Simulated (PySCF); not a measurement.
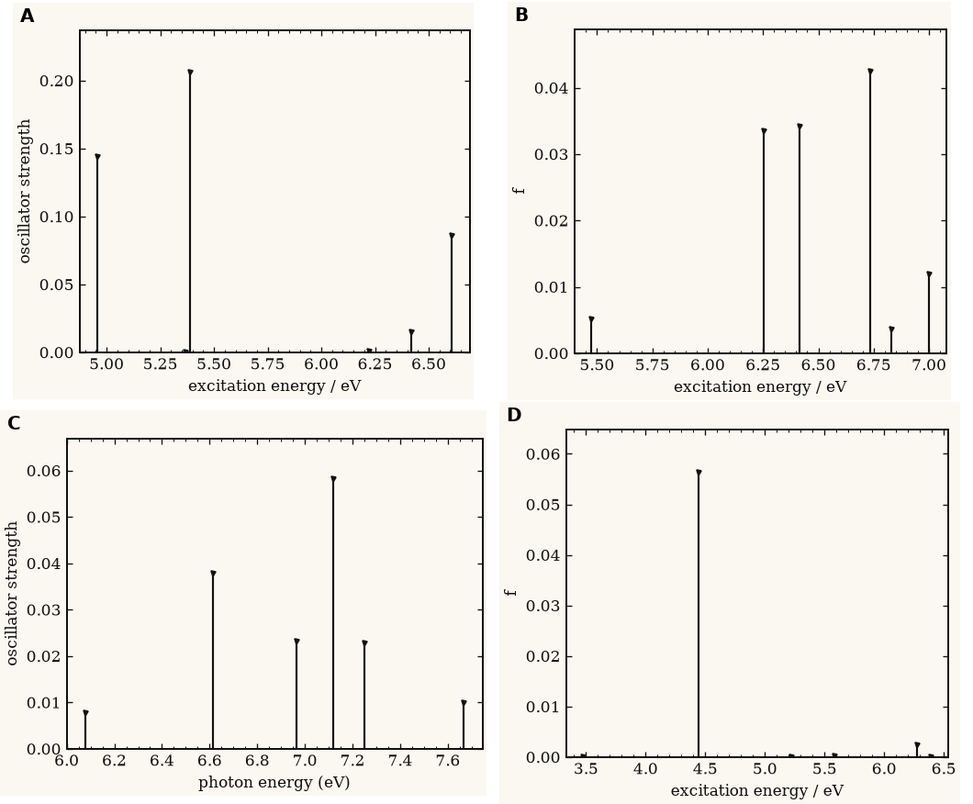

Vertical TDDFT excitations, PBE0/def2-SVPD in PySCF 2.14.0, at a GFN2-xTB geometry (no frequency check), gas phase. Each panel shows the lowest singlet states that were computed.

Pair each panel with its molecule.
1. CH₈FN₃Si, SMILES CN[Si](N)(N)F
2. C₆H₇B, SMILES C#CC#CB(C)C
3. C₇H₈O, SMILES C#CC(=C)C(=C)OC
4. C₅H₇F₃S, SMILES C[C@@H](S)CC(F)=C(F)F

A: 3 (S1 at 4.96 eV, brightest at 5.39 eV)
B: 4 (S1 at 5.47 eV, brightest at 6.73 eV)
C: 1 (S1 at 6.08 eV, brightest at 7.12 eV)
D: 2 (S1 at 3.48 eV, brightest at 4.45 eV)

Limits of at least one run: core orbitals are frozen in the response; one conformer of a flexible molecule; states above the negative HOMO energy depend on the basis; the tight-binding geometry is rougher than a DFT one and adds to the error.

Run times: 4 timed runs behind this (TDDFT PBE0/def2-SVPD; inputs of 14 to 16 atoms) took 22 to 50 s of wall time each, on one thread of various AMD EPYC, Arm Neoverse and Intel Xeon processors. The hosts were shared with other jobs, which can slow a run.
